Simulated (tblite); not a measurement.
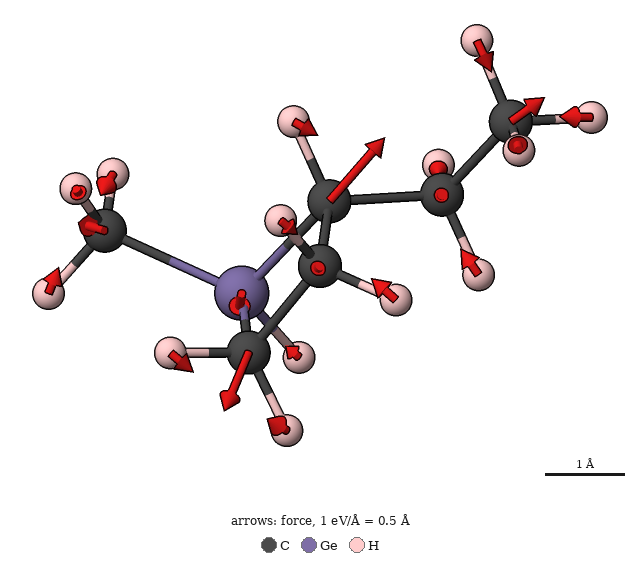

Starting geometry of C6H14Ge with the computed forces as red arrows. Style: ball-and-stick. Shown from a free direction.

The calculation used tblite 0.8.0, GFN2-xTB geometry optimisation, gas phase. 

Is this structure relaxed? If not, where do the atoms go?

Answer. It isn't relaxed: the largest force vector, on a C atom, is 2.17 eV/Å. The final displacements have little in common with the starting forces (cosine between the two patterns 0.16). An H atom moves most after the best rigid fit: 0.89 Å. Largest moves by element: H 0.89 Å, C 0.34 Å, Ge 0.17 Å. Among the contacts that change: C–Ge 1.924 → 2.013 Å, C–Ge 1.950 → 1.991 Å, Ge–H 1.554 → 1.524 Å, C–H 1.121 → 1.093 Å. Bond angles that change, for instance: C–Ge–C 112.1° → 122.1°, Ge–C–H 111.8° → 121.7°, C–C–Ge 112.1° → 122.0°. Among other motions, torsion angles change about C–C by about 30°, C–C by about 25°, C–Ge by about 20°. After 151 geometry steps the energy has fallen by 0.549 eV. The run took 1.1 s on 1 thread of Arm Neoverse V1, with other jobs on the host.
